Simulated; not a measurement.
# La on Pt(100): the work function

The potential energy of an electron, averaged over planes parallel to the surface, for a clean slab of Pt(100) and one with La on its upper face (PBE). Zero is each slab's Fermi level.

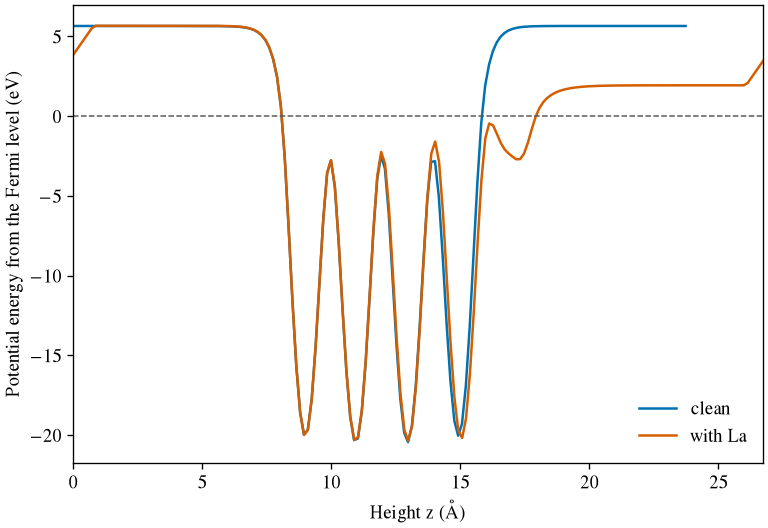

There is one La atom to 30.7 Å² of surface. La lowers the work function of the covered face from 5.66 to 1.93 eV; the bare lower face of the same slab stays at 5.66 eV. A drop means that the layer carries a dipole with its positive end outwards, of 0.63 e Å for each adsorbate. The slopes at the cell's edges are the counter-step of the dipole correction.

Unless a measurement is named, the values are calculated.

Run times and hardware (PBE, cutoff 420 eV), all on 4 threads of Arm Neoverse V1, shared host:

| run | formula | atoms | k-mesh | wall time |
| --- | --- | --- | --- | --- |
| relaxation of atoms | Pt | 4 | 12×12×1 | 26 s |
| relaxation of atoms and DOS | LaPt16 | 17 | 6×6×1 | 7.7 min |
